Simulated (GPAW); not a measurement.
# Pt chain with two Ag atoms in line: one junction, four ways to compute it

The conductance of a Pt chain with two Ag atoms in line at zero bias, for electrons of each energy, on one geometry (GPAW), by PBE and DZP basis; PBE and SZP basis; PBE and SZ basis; LDA and DZP basis. SZ, SZP and DZP are atomic-orbital bases of growing size. The atoms stand where they were built, without relaxation. Spin–orbit coupling is left out. Both spins are treated alike.

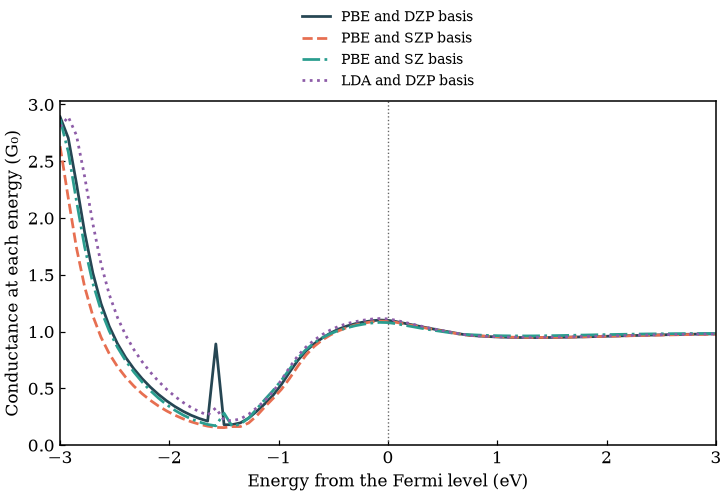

| run | conductance at the Fermi level (G₀ = 2e²/h) |
| --- | --- |
| PBE and DZP basis | 1.10 |
| PBE and SZP basis | 1.09 |
| PBE and SZ basis | 1.08 |
| LDA and DZP basis | 1.11 |

At the Fermi level the conductances lie within 4 % of each other. The largest difference from the first one anywhere in the window is 0.74 G₀. Peaks and dips narrower than the step between energies can be missed or misdrawn.

Measured cost of this study's runs, whether or not they are used above (GPAW, transmission, AgPt7, 16 atoms, k-mesh 1×1×2, transverse mesh 1×1), all on 1 thread of Arm Neoverse V1, shared host:

| level | basis | wall time |
| --- | --- | --- |
| PBE, LCAO | dzp | 3.8 min |
| PBE, LCAO | szp(dzp) | 2.5 min |
| PBE, LCAO | sz(dzp) | 2.5 min |
| LDA, LCAO | dzp | 3 min |
